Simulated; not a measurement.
# Structure of NaClO₄

NaClO₄, monoclinic, space group Cm (No. 8), a = 8.042 Å, b = 5.269 Å, c = 4.974 Å and β = 123.8°. Cell and atoms were relaxed with PBEsol.

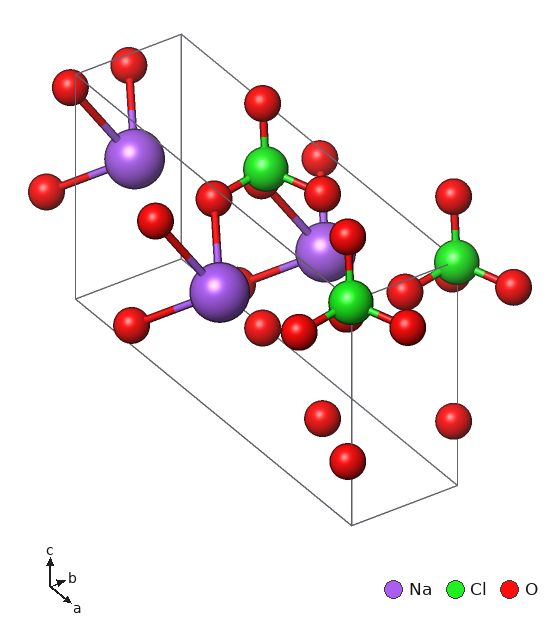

Thin lines mark the conventional cell. Atoms beyond the cell are drawn where they complete the neighbours of those inside.

**How many O atoms surround each Na, and how far away?** Three O, 2.32–2.43 Å away.

**By how many O atoms is Cl surrounded, and in which shape?** Four O, at the corners of a tetrahedron, 1.44–1.46 Å away.

This arrangement was built for the calculation; it isn't taken from a measured crystal.

Run time: 6.1 s on 8 threads of AMD EPYC 9R45 (Zen 5), shared host (cell relaxation, PBEsol, NaClO4, 6 atoms, k-mesh 6×6×6, cutoff 1197.3 eV).
